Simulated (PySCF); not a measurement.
# Excited-state calculation, with input and output: C2H4Ga (charge +1)

C2H4Ga, charge +1, SMILES C=C.[Ga+], computed with TDDFT CAM-B3LYP/def2-TZVPD, vertical, gas phase, core orbitals frozen in the response (PySCF 2.14.0).

The geometry comes from this level: PBE0-D3(BJ)/def2-TZVPD.

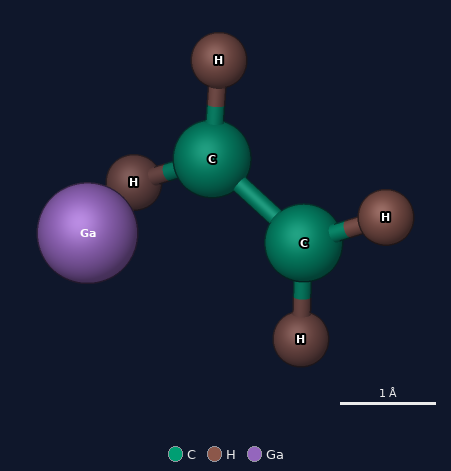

Figure 1. The structure as given in the input (ball-and-stick view, seen at a tilt). Sticks mark near contacts.

Results in brief:

```tsv
quantity	value
outcome	converged
total energy	−2003.295710 hartree
HOMO	−14.39 eV
LUMO	−6.57 eV
mean polarisability	50.24 a.u.
lowest singlet excitation	4.69 eV
hardware	1 CPU thread, shared host
wall time	21 s
peak memory	0.89 GiB
```

Notes:

Spin–orbit coupling is left out, which matters for the heavy atoms.

The input:
```
{"job": {"kind": "uv", "xc": "CAM-B3LYP", "basis": "def2-TZVPD", "nstates": 6, "ntriplets": 2}, "charge": 1, "multiplicity": 1, "parts": [{"atoms": "0-5", "charge": 0, "multiplicity": 1}, {"atoms": "6-6", "charge": 1, "multiplicity": 1}]}
C      0.578723    -0.005939     0.106201
C     -0.736249    -0.093264    -0.123636
H      1.228886    -0.870947     0.017687
H      1.051272     0.938864     0.356430
H     -1.372547     0.789493    -0.116096
H     -1.191922    -1.024225    -0.455071
Ga    -1.128961    -0.616738     2.474127
```

The first line tells a small driver script what to run in PySCF; the rest is the geometry in Å.

Command:
```bash
OMP_NUM_THREADS=1 python <driver script> task.json out
```

What the program printed:
```
coarse grid: 27664 points
cycle   1  E = -2003.2436370571  dE = -2.470e-01  |g| = 6.802e-01  |ddm| = 2.297e+00
cycle   2  E = -2003.2446295701  dE = -9.925e-04  |g| = 8.113e-01  |ddm| = 1.957e+00
cycle   3  E = -2003.2955313677  dE = -5.090e-02  |g| = 2.444e-02  |ddm| = 8.437e-01
cycle   4  E = -2003.2957003617  dE = -1.690e-04  |g| = 1.111e-02  |ddm| = 9.163e-02
cycle   5  E = -2003.2957304782  dE = -3.012e-05  |g| = 3.923e-03  |ddm| = 2.069e-02
cycle   6  E = -2003.2957333878  dE = -2.910e-06  |g| = 1.390e-03  |ddm| = 5.311e-03
final grid: 57200 points
cycle   7  E = -2003.2957098891  dE =  5.777e-08  |g| = 1.535e-03  |ddm| = 3.915e-03
cycle   8  E = -2003.2957096303  dE =  2.588e-07  |g| = 1.896e-03  |ddm| = 2.522e-03
cycle   9  E = -2003.2957104382  dE = -8.079e-07  |g| = 6.174e-05  |ddm| = 1.393e-03
cycle  10  E = -2003.2957104393  dE = -1.135e-09  |g| = 2.227e-05  |ddm| = 1.136e-04
cycle  11  E = -2003.2957104394  dE = -1.351e-10  |g| = 7.751e-06  |ddm| = 6.248e-05
converged SCF energy = -2003.2957104394

Static polarisability (au): isotropic 50.243, principal 39.660 45.784 65.286

Singlet excitations
state   eV       nm        f      main configurations
  1   4.6930    264.2   0.00549   H->L 0.99
  2   5.0104    247.5   0.02845   H->L+1 0.99
  3   6.7201    184.5   0.00017   H-1->L 0.85, H-1->L+3 0.09
  4   6.7353    184.1   0.86762   H->L+2 0.97
  5   7.5054    165.2   0.01094   H-1->L+1 0.86, H->L+3 0.10
  6   7.8335    158.3   0.05085   H->L+3 0.60, H-2->L 0.23, H-1->L+1 0.12

Triplet excitations (Tamm-Dancoff, eV): 3.4967 4.1456

== part 1 alone, relaxed ==
coarse grid: 4656 points
cycle   1  E = -78.5576867261  dE =  3.171e-02  |g| = 2.192e-01  |ddm| = 1.600e+00
cycle   2  E = -78.5634188552  dE = -5.732e-03  |g| = 1.704e-01  |ddm| = 3.757e-01
cycle   3  E = -78.5706559572  dE = -7.237e-03  |g| = 1.067e-02  |ddm| = 1.349e-01
cycle   4  E = -78.5706969233  dE = -4.097e-05  |g| = 1.158e-03  |ddm| = 2.391e-02
cycle   5  E = -78.5706975078  dE = -5.846e-07  |g| = 2.030e-04  |ddm| = 2.368e-03
final grid: 43904 points
cycle   6  E = -78.5680600975  dE = -1.461e-05  |g| = 2.637e-03  |ddm| = 5.239e-02
cycle   7  E = -78.5680607302  dE = -6.327e-07  |g| = 2.100e-03  |ddm| = 4.814e-03
cycle   8  E = -78.5680618019  dE = -1.072e-06  |g| = 8.310e-05  |ddm| = 1.793e-03
cycle   9  E = -78.5680618048  dE = -2.909e-09  |g| = 1.909e-05  |ddm| = 2.810e-04
cycle  10  E = -78.5680618049  dE = -1.551e-10  |g| = 2.835e-06  |ddm| = 4.890e-05
converged SCF energy = -78.5680618049

Static polarisability (au): isotropic 27.612, principal 22.159 25.242 35.436

Singlet excitations
state   eV       nm        f      main configurations
  1   7.3051    169.7   0.07956   H->L+1 0.98
  2   7.7007    161.0   0.36869   H->L 0.97
  3   8.0206    154.6   0.00000   H->L+2 0.98
  4   8.1222    152.6   0.00000   H-1->L 0.94
  5   8.4390    146.9   0.00000   H->L+3 0.93
  6   9.4768    130.8   0.00000   H-1->L+1 0.97

Triplet excitations (Tamm-Dancoff, eV): 4.4661 7.1680
```

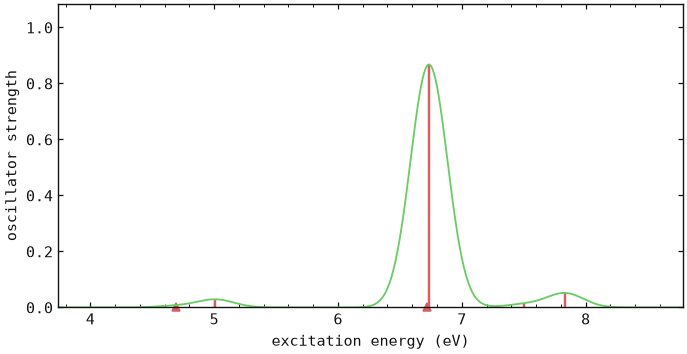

Figure 2. Computed excitations as sticks (degenerate states added up, dark ones marked on the axis), with a Gaussian envelope of 0.35 eV full width at half maximum, scaled to the tallest. Of the 6 states the lowest lies at 4.69 eV (f = 0.005); the strongest line is at 6.74 eV, or 184 nm (f = 0.868).

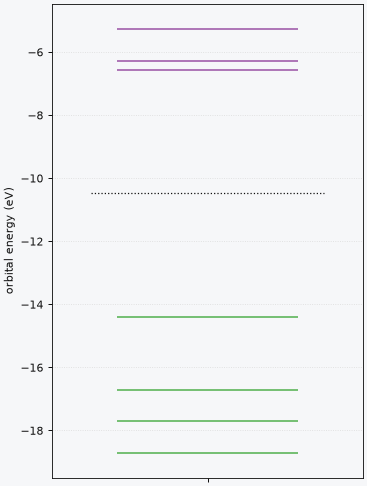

Figure 3. Orbital energies near the frontier; the dotted line parts filled from empty levels, and levels within 0.02 eV of each other stand side by side. Highest filled −14.39 eV, lowest empty −6.57 eV, 7.82 eV apart.

Hardware used: one thread of Arm Neoverse N1. The machine was shared with other jobs.
